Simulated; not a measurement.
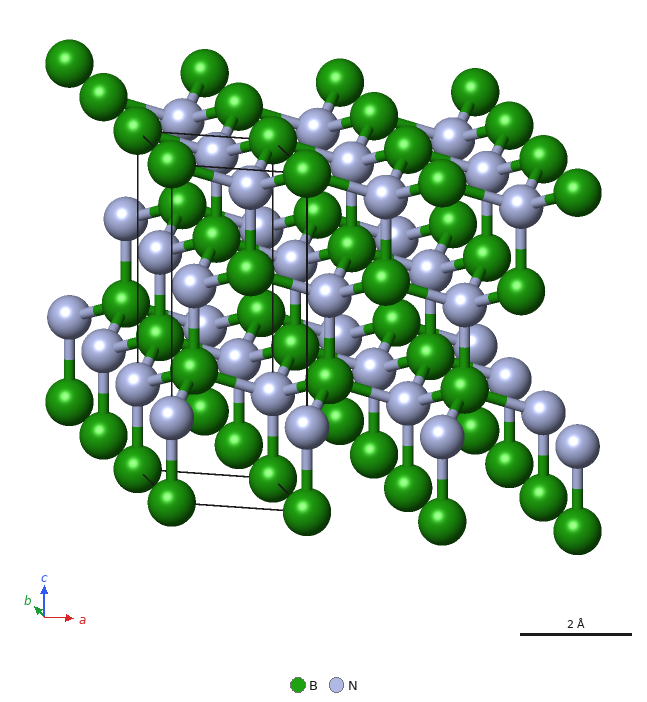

**Figure 1.** The input geometry (ball-and-stick view of the cell of the calculation, repeated 3 × 3 × 1, seen slightly off an axis).

Geometry relaxation of BN (part 1 of 2)

The run: geometry relaxation of BN (6 atoms in the cell). Method and program: DFT, PBE, plane waves, PAW, no spin polarisation.

The structure was built on a prototype by a generator; it need not be a known phase.

### The input
```yaml
crystal:
  lattice:
    - [2.5545319511, 0.0, 0.0]
    - [-1.2772659756, 2.2122895644, 0.0]
    - [0.0, 0.0, 6.3368329173]
  atoms:
    - { symbol: B, position: [0.0, 0.0, 0.0] }
    - { symbol: "N", position: [0.0, 0.0, 0.25] }
    - { symbol: B, position: [0.3333333333, 0.6666666667, 0.3333333333] }
    - { symbol: "N", position: [0.3333333333, 0.6666666667, 0.5833333333] }
    - { symbol: B, position: [0.6666666667, 0.3333333333, 0.6666666667] }
    - { symbol: "N", position: [0.6666666667, 0.3333333333, 0.9166666667] }
basis:
  ecutwfc: 420
kpoints:
  mp_grid: { grid: [12, 12, 4] }
hamiltonian:
  xc: pbe
scf:
  occupations: { method: gaussian, width: 0.02 }
  lower_state_search: light
output:
  forces: true
  eigenvalues: true
  stress: true
relax:
  adjacent_minimum: "off"
  f_tol: 0.01
  max_steps: 45
  cell: { stress_tol: 0.05 }
```

Machine: 1 thread of Arm Neoverse N1, 54 GiB of memory available, shared host.

Launch command:
```bash
dft run input.yaml --threads 1 --pin off --max-ram 2560MiB --backend cpu --events-out ev --progress --plain --runs-dir out
```

### The program's output
```
Engine: dft, aarch64-unknown-linux-gnu
Pseudopotentials: kind: paw
Pseudopotential: B, paw, valence charge 3, recommended cutoff 420 eV (normal), B.paw
Pseudopotential: N, paw, valence charge 5, recommended cutoff 420 eV (normal), N.paw
Functional definition: PBE
  parameter kappa = 0.804
  parameter beta = 0.06672455060314922
  exchange = pbe_x(kappa = kappa, mu = beta*pi^2/3)
  correlation = pbe_c(beta = beta)
Crystal: 6 atoms, lattice volume = 35.812 Å³
Basis set: ecut = 420 eV, 723 PW (Γ), exchange–correlation on 36×36×90 points (8 copies of the dense FFT grid, shifted against one another)
Bands: 18, of which v1, the nominal top of the filled ones, is band 12 counted from 1 (11 counted from 0)
Symmetry: 18 space group operations
Space group: R3m (ITA 160), of the structure as read, at distance tolerance 3.3e-5 Å
k-points: 69 of 576 (time reversal used)
Non-local potential: B, projectors of the file, l = 0: 2, l = 1: 2, l = 2: 1
Non-local potential: N, projectors of the file, l = 0: 2, l = 1: 2, l = 2: 1
PAW form: soft (Blöchl's): semilocal exchange-correlation on the pseudo side does not see the compensation charge
PAW one-centre angular grid: B, 110 points (default); XC on 64 Gauss nodes
PAW one-centre angular grid: N, 110 points (default); XC on 64 Gauss nodes
Initial density: superposition of atomic densities (neutral atoms: chi_scale 0, normalization atom), corrected by the library's trained network
Initial wavefunctions: pseudopotential atomic-orbital guess
Functional: x = pbe(κ = 0.804, μ = 0.2195149727645171), c = pbe(β = 0.06672455060314922)
SCF iter   1: F=—  HF=-1626.816454 eV  |F-HF|=—  |Δ(HF+E_count)|=         —  Δρ=1.63e-3  dr2=5.23e-4  ethr=1.77e-3  ⟨swp⟩=6.3  Hψ=6379  notcnv=0
preconditioner: auto → none  [insulator: Δε(μ)=4.444 eV  Ē_g=17.670 eV  σ=0.020 eV  W_gap=1.00  n_scr=4 (ndim 8)  ℏωp=30.4 eV  f_vac=0.000  D(μ)=0.00/eV (n_scr^D=0)  ε∞_Penn≈4.0]
SCF iter   2: F=—  HF=-1626.816763 eV  |F-HF|=—  |Δ(HF+E_count)|=   3.09e-4  Δρ=7.63e-4  dr2=5.90e-5  ethr=2.18e-6  ⟨swp⟩=2.3  Hψ=2630  notcnv=0  defer=40
SCF iter   3: F=—  HF=-1626.816921 eV  |F-HF|=—  |Δ(HF+E_count)|=   1.58e-4  Δρ=2.01e-4  dr2=4.91e-6  ethr=2.46e-7  ⟨swp⟩=2.8  Hψ=2021  notcnv=0  defer=40
iter 4 did not close the SCF: its close was put off for the readings that it lacked (scf_convergence_deferred on its scf_iter line)
SCF iter   4: F=-1626.816934 eV  HF=-1626.816934 eV  |F-HF|=3.96e-8  |Δ(HF+E_count)|=   1.23e-5  Δρ=1.20e-5  dr2=1.80e-8  ethr=2.04e-8  ⟨swp⟩=2.1  Hψ=1910  notcnv=0  defer=40
iter 5 did not close the SCF: its close was put off for the readings that it lacked (scf_convergence_deferred on its scf_iter line)
SCF iter   5: F=-1626.816934 eV  HF=-1626.816934 eV  |F-HF|=1.46e-10  |Δ(HF+E_count)|=   4.49e-8  Δρ=1.38e-6  dr2=2.94e-10  ethr=7.50e-11  ⟨swp⟩=2.0  Hψ=1961  notcnv=0  defer=40
SCF iter   6: F=-1626.816934 eV  HF=-1626.816934 eV  |F-HF|=2.50e-12  |Δ(HF+E_count)|=  1.18e-10  Δρ=2.58e-7  dr2=8.60e-12  ethr=1.22e-12  ⟨swp⟩=4.0  Hψ=4514  notcnv=0
SCF 1 converged in 6 iterations: F = -1626.816934 eV  dr2 = 8.60e-12
  greatest PAW one-centre occupation: 0.786 electrons in one spin orbital (limit 2), on the N atom at site 5 (counted from 0), in its partial waves of l = 0
relax step   1: F+E_penalty+E_count = -1626.81693382 eV  Δ(F+E_penalty+E_count) = +0.000e0 eV  max|allowed force component| = 9.826e-3 eV/Å  Δτ_max = 0.0000 Å  P = -0.907 GPa  Ω = 35.812 Å³  (6 SCF iters, dr2 threshold 1.00e-7 eV, accepted)
Crystal: 6 atoms, lattice volume = 35.759 Å³
Initial density: handed on by an earlier stage of this run
Initial wavefunctions: those handed on with the density
iter 1 solved again at ethr=3.78e-6 eV; its pass at ethr=3.10e-3 eV (dr2=9.06e-4 eV) is discarded
SCF iter   1: F=—  HF=-1626.825578 eV  |F-HF|=—  |Δ(HF+E_count)|=         —  Δρ=2.39e-3  dr2=8.75e-4  ethr=3.78e-6  ⟨swp⟩=2.2  Hψ=8530  notcnv=0
preconditioner: auto → none  [insulator: Δε(μ)=4.388 eV  Ē_g=17.694 eV  σ=0.020 eV  W_gap=1.00  n_scr=4 (ndim 8)  ℏωp=30.4 eV  f_vac=0.000  D(μ)=0.00/eV (n_scr^D=0)  ε∞_Penn≈4.0]
SCF iter   2: F=—  HF=-1626.825338 eV  |F-HF|=—  |Δ(HF+E_count)|=   2.40e-4  Δρ=1.06e-3  dr2=1.44e-4  ethr=3.65e-6  ⟨swp⟩=1.4  Hψ=1522  notcnv=0
SCF iter   3: F=—  HF=-1626.825310 eV  |F-HF|=—  |Δ(HF+E_count)|=   2.79e-5  Δρ=1.02e-4  dr2=1.04e-6  ethr=5.99e-7  ⟨swp⟩=2.4  Hψ=2042  notcnv=0
iter 4 did not close the SCF: its close was put off for the readings that it lacked (scf_convergence_deferred on its scf_iter line)
SCF iter   4: F=-1626.825311 eV  HF=-1626.825311 eV  |F-HF|=5.94e-8  |Δ(HF+E_count)|=   6.42e-7  Δρ=3.00e-5  dr2=8.17e-8  ethr=4.34e-9  ⟨swp⟩=2.3  Hψ=2012  notcnv=0
iter 5 did not close the SCF: its close was put off for the readings that it lacked (scf_convergence_deferred on its scf_iter line)
SCF iter   5: F=-1626.825311 eV  HF=-1626.825311 eV  |F-HF|=1.30e-10  |Δ(HF+E_count)|=   7.81e-8  Δρ=1.92e-6  dr2=7.89e-10  ethr=3.40e-10  ⟨swp⟩=2.2  Hψ=2015  notcnv=0
SCF iter   6: F=-1626.825311 eV  HF=-1626.825311 eV  |F-HF|=2.50e-12  |Δ(HF+E_count)|=  3.05e-10  Δρ=3.17e-7  dr2=1.77e-11  ethr=3.29e-12  ⟨swp⟩=1.1  Hψ=3634  notcnv=0
SCF 2 converged in 6 iterations: F = -1626.825311 eV  dr2 = 1.77e-11
relax step   2: F+E_penalty+E_count = -1626.82531112 eV  Δ(F+E_penalty+E_count) = -8.377e-3 eV  max|allowed force component| = 1.920e-1 eV/Å  Δτ_max = 0.0042 Å  P = -0.412 GPa  Ω = 35.759 Å³  energy of the carried Pulay correction = +3.800e-4 eV  (6 SCF iters, dr2 threshold 6.00e-7 eV, accepted)
Crystal: 6 atoms, lattice volume = 35.741 Å³
iter 1 solved again at ethr=1.94e-7 eV; its pass at ethr=3.10e-3 eV (dr2=4.64e-5 eV) is discarded
SCF iter   1: F=—  HF=-1626.827070 eV  |F-HF|=—  |Δ(HF+E_count)|=         —  Δρ=5.47e-4  dr2=4.73e-5  ethr=1.94e-7  ⟨swp⟩=2.2  Hψ=7289  notcnv=0
preconditioner: auto → none  [insulator: Δε(μ)=4.418 eV  Ē_g=17.699 eV  σ=0.020 eV  W_gap=1.00  n_scr=4 (ndim 8)  ℏωp=30.4 eV  f_vac=0.000  D(μ)=0.00/eV (n_scr^D=0)  ε∞_Penn≈4.0]
SCF iter   2: F=—  HF=-1626.827056 eV  |F-HF|=—  |Δ(HF+E_count)|=   1.47e-5  Δρ=2.35e-4  dr2=6.41e-6  ethr=1.94e-7  ⟨swp⟩=2.0  Hψ=2019  notcnv=0
iter 3 did not close the SCF: its close was put off for the readings that it lacked (scf_convergence_deferred on its scf_iter line)
SCF iter   3: F=-1626.827056 eV  HF=-1626.827055 eV  |F-HF|=5.08e-8  |Δ(HF+E_count)|=   2.66e-7  Δρ=3.84e-5  dr2=1.23e-7  ethr=2.67e-8  ⟨swp⟩=2.1  Hψ=2070  notcnv=0
iter 4 did not close the SCF: its close was put off for the readings that it lacked (scf_convergence_deferred on its scf_iter line)
SCF iter   4: F=-1626.827056 eV  HF=-1626.827056 eV  |F-HF|=1.00e-9  |Δ(HF+E_count)|=   6.09e-8  Δρ=5.56e-6  dr2=4.87e-9  ethr=5.13e-10  ⟨swp⟩=2.5  Hψ=2123  notcnv=0
iter 5 did not close the SCF: its close was put off for the readings that it lacked (scf_convergence_deferred on its scf_iter line)
SCF iter   5: F=-1626.827056 eV  HF=-1626.827056 eV  |F-HF|=1.22e-10  |Δ(HF+E_count)|=  6.71e-10  Δρ=9.61e-7  dr2=1.03e-10  ethr=2.03e-11  ⟨swp⟩=2.4  Hψ=2112  notcnv=0
SCF iter   6: F=-1626.827056 eV  HF=-1626.827056 eV  |F-HF|=1.59e-12  |Δ(HF+E_count)|=  1.43e-10  Δρ=8.23e-8  dr2=6.86e-13  ethr=1.00e-12  ⟨swp⟩=1.0  Hψ=3552  notcnv=0
SCF 3 converged in 6 iterations: F = -1626.827056 eV  dr2 = 6.86e-13
relax step   3: F+E_penalty+E_count = -1626.82705554 eV  Δ(F+E_penalty+E_count) = -1.744e-3 eV  max|allowed force component| = 1.091e-1 eV/Å  Δτ_max = 0.0019 Å  P = -0.219 GPa  Ω = 35.741 Å³  energy of the carried Pulay correction = +4.949e-4 eV  (6 SCF iters, dr2 threshold 6.00e-7 eV, accepted)
Crystal: 6 atoms, lattice volume = 35.719 Å³
iter 1 solved again at ethr=1.02e-6 eV; its pass at ethr=3.10e-3 eV (dr2=2.44e-4 eV) is discarded
SCF iter   1: F=—  HF=-1626.828197 eV  |F-HF|=—  |Δ(HF+E_count)|=         —  Δρ=1.08e-3  dr2=2.59e-4  ethr=1.02e-6  ⟨swp⟩=2.6  Hψ=7198  notcnv=0
preconditioner: auto → none  [insulator: Δε(μ)=4.461 eV  Ē_g=17.707 eV  σ=0.020 eV  W_gap=1.00  n_scr=4 (ndim 8)  ℏωp=30.4 eV  f_vac=0.000  D(μ)=0.00/eV (n_scr^D=0)  ε∞_Penn≈4.0]
SCF iter   2: F=—  HF=-1626.828110 eV  |F-HF|=—  |Δ(HF+E_count)|=   8.70e-5  Δρ=4.31e-4  dr2=3.32e-5  ethr=1.02e-6  ⟨swp⟩=2.1  Hψ=2006  notcnv=0
iter 3 did not close the SCF: its close was put off for the readings that it lacked (scf_convergence_deferred on its scf_iter line)
SCF iter   3: F=-1626.828103 eV  HF=-1626.828102 eV  |F-HF|=1.17e-7  |Δ(HF+E_count)|=   7.29e-6  Δρ=6.03e-5  dr2=4.03e-7  ethr=1.38e-7  ⟨swp⟩=2.5  Hψ=2066  notcnv=0
iter 4 did not close the SCF: its close was put off for the readings that it lacked (scf_convergence_deferred on its scf_iter line)
SCF iter   4: F=-1626.828103 eV  HF=-1626.828103 eV  |F-HF|=4.35e-9  |Δ(HF+E_count)|=   1.33e-7  Δρ=8.03e-6  dr2=1.23e-8  ethr=1.68e-9  ⟨swp⟩=2.0  Hψ=1949  notcnv=0
iter 5 did not close the SCF: its close was put off for the readings that it lacked (scf_convergence_deferred on its scf_iter line)
SCF iter   5: F=-1626.828103 eV  HF=-1626.828103 eV  |F-HF|=8.48e-11  |Δ(HF+E_count)|=  1.64e-11  Δρ=1.43e-6  dr2=4.20e-10  ethr=5.14e-11  ⟨swp⟩=2.1  Hψ=1938  notcnv=0
SCF iter   6: F=-1626.828103 eV  HF=-1626.828103 eV  |F-HF|=6.14e-12  |Δ(HF+E_count)|=  6.46e-11  Δρ=2.36e-7  dr2=6.08e-12  ethr=1.75e-12  ⟨swp⟩=1.0  Hψ=3580  notcnv=0
the search or the solves at the SCF's close seem to have found levels that the self-consistency loop had missed (the run counts 1). By its estimate they hold under 1e-12 electrons; where the run keeps them, the occupations were computed again with them
SCF 4 converged in 6 iterations: F = -1626.828103 eV  dr2 = 6.08e-12
relax step   4: F+E_penalty+E_count = -1626.82810254 eV  Δ(F+E_penalty+E_count) = -1.047e-3 eV  max|allowed force component| = 7.367e-4 eV/Å  Δτ_max = 0.0023 Å  P = -0.004 GPa  Ω = 35.719 Å³  energy of the carried Pulay correction = +6.390e-4 eV  (6 SCF iters, dr2 threshold 6.00e-7 eV, accepted)
Initial wavefunctions: pseudopotential atomic-orbital guess (no wavefunctions were taken with the density)
iter 1 solved again at ethr=5.41e-8 eV; its pass at ethr=3.10e-3 eV (dr2=1.30e-5 eV) is discarded
SCF iter   1: F=—  HF=-1626.827414 eV  |F-HF|=—  |Δ(HF+E_count)|=         —  Δρ=7.87e-5  dr2=2.31e-7  ethr=5.41e-8  ⟨swp⟩=3.0  Hψ=9618  notcnv=0
preconditioner: auto → none  [insulator: Δε(μ)=4.462 eV  Ē_g=17.707 eV  σ=0.020 eV  W_gap=1.00  n_scr=4 (ndim 8)  ℏωp=30.4 eV  f_vac=0.000  D(μ)=0.00/eV (n_scr^D=0)  ε∞_Penn≈4.0]
SCF iter   2: F=—  HF=-1626.827413 eV  |F-HF|=—  |Δ(HF+E_count)|=   8.75e-7  Δρ=3.96e-5  dr2=5.56e-8  ethr=9.61e-10  ⟨swp⟩=2.6  Hψ=2048  notcnv=0
SCF iter   3: F=—  HF=-1626.827414 eV  |F-HF|=—  |Δ(HF+E_count)|=   2.59e-7  Δρ=2.13e-6  dr2=6.65e-10  ethr=2.32e-10  ⟨swp⟩=2.0  Hψ=2030  notcnv=0
iter 4 did not close the SCF: its close was put off for the readings that it lacked (scf_convergence_deferred on its scf_iter line)
SCF iter   4: F=-1626.827414 eV  HF=-1626.827414 eV  |F-HF|=1.71e-11  |Δ(HF+E_count)|=  2.76e-10  Δρ=4.14e-7  dr2=1.61e-11  ethr=2.77e-12  ⟨swp⟩=2.0  Hψ=1987  notcnv=0
iter 5 did not close the SCF: its close was put off for the readings that it lacked (scf_convergence_deferred on its scf_iter line)
SCF iter   5: F=-1626.827414 eV  HF=-1626.827414 eV  |F-HF|=9.09e-13  |Δ(HF+E_count)|=  1.93e-11  Δρ=6.12e-8  dr2=3.58e-13  ethr=1.00e-12  ⟨swp⟩=1.0  Hψ=1242  notcnv=0
iter 6 did not close the SCF: its close was put off for the readings that it lacked (scf_convergence_deferred on its scf_iter line)
SCF iter   6: F=-1626.827414 eV  HF=-1626.827414 eV  |F-HF|=0.00e0  |Δ(HF+E_count)|=  1.14e-12  Δρ=9.66e-9  dr2=1.08e-14  ethr=1.00e-12  ⟨swp⟩=1.0  Hψ=1242  notcnv=0
iter 7 did not close the SCF: its close was put off for the readings that it lacked (scf_convergence_deferred on its scf_iter line)
SCF iter   7: F=-1626.827414 eV  HF=-1626.827414 eV  |F-HF|=0.00e0  |Δ(HF+E_count)|=    0.00e0  Δρ=2.11e-9  dr2=1.18e-15  ethr=1.00e-12  ⟨swp⟩=1.0  Hψ=1242  notcnv=0
SCF iter   8: F=-1626.827414 eV  HF=-1626.827414 eV  |F-HF|=0.00e0  |Δ(HF+E_count)|=    0.00e0  Δρ=2.56e-10  dr2=4.12e-18  ethr=1.00e-12  ⟨swp⟩=1.0  Hψ=2770  notcnv=0
SCF 5 converged in 8 iterations: F = -1626.827414 eV  dr2 = 4.12e-18
relax step   5: F+E_penalty+E_count = -1626.82741363 eV  Δ(F+E_penalty+E_count) = +6.889e-4 eV  max|allowed force component| = 1.940e-4 eV/Å  Δτ_max = 0.0000 Å  P = -0.030 GPa  Ω = 35.719 Å³  stress off target by 1.41e-1 GPa  SCF on the basis re-selected at this cell (its energy is not comparable with the rows above)  (8 SCF iters)
basis re-selected at this cell: Δ(F+E_penalty+E_count) = +6.889e-4 eV, ΔP = -0.026 GPa vs the last step (what re-selecting the basis moved, of the pressure what is left beyond the Pulay correction that the steps carried, after the strain that the cell walked since its last selection, with what the two solves' SCF thresholds leave and, on support functions, any second-order correction that the steps lacked; it is no measure of the basis error at this ecutwfc). This SCF's stress stands 1.41e-1 GPa from its target on what of the cell is left free (relax.cell.stress_tol is 5.00e-2 GPa) and its largest allowed force component is 1.94e-4 eV/Å (relax.f_tol is 1.00e-2 eV/Å): not within both, so this SCF does not close the relaxation
Crystal: 6 atoms, lattice volume = 35.717 Å³
iter 1 solved again at ethr=1.43e-9 eV; its pass at ethr=3.10e-3 eV (dr2=3.44e-7 eV) is discarded
```

The run behind this (6 atoms in its input) took 70 s of wall time on one thread of Arm Neoverse N1. The machine was shared, and the program was a development build.
